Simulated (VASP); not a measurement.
# Bands of GeS bilayer along high-symmetry lines, by element

GeS bilayer, with a = 4.237 Å and b = 3.717 Å in the plane. Calculated in VASP with the PBE functional (a plane-wave cutoff of 350 eV and 7 × 8 × 1 k-points). The size of the dots shows how much of each state lies on each element, as shares of the weight projected on atoms.

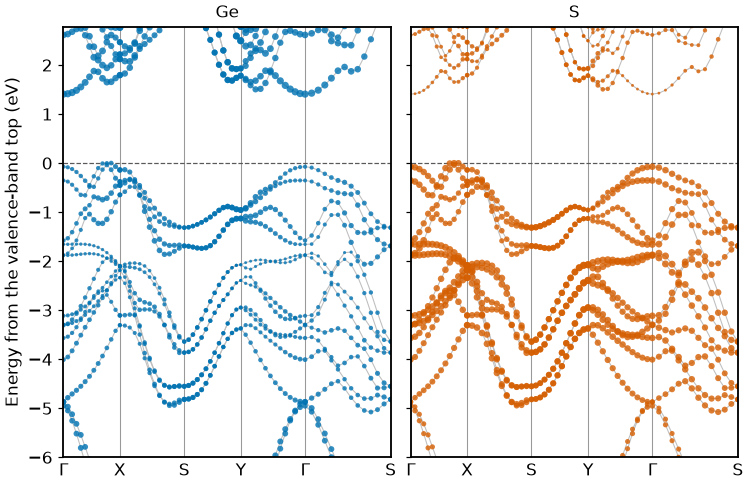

At the valence-band top, between X and Γ (about 15 % of the way from X), 63 % of the weight lies on S and 37 % on Ge. At the conduction-band bottom, at Γ, 87 % of the weight lies on Ge and 13 % on S. Along this path the valence-band top lies between X and Γ (about 15 % of the way from X) and the conduction-band bottom at Γ. The gap between them is 1.41 eV and indirect; the smallest vertical gap is 1.48 eV, at Γ. PBE as a rule gives too small a gap, so the measured one is probably larger. Spin–orbit coupling isn't included.

The run (VASP, SCF and bands, PBE+D3(BJ), GeS, 8 atoms, k-mesh 7×8×1, cutoff 350 eV) took 45 s on 4 MPI ranks of Intel Xeon 6975P-C (Granite Rapids), shared host.
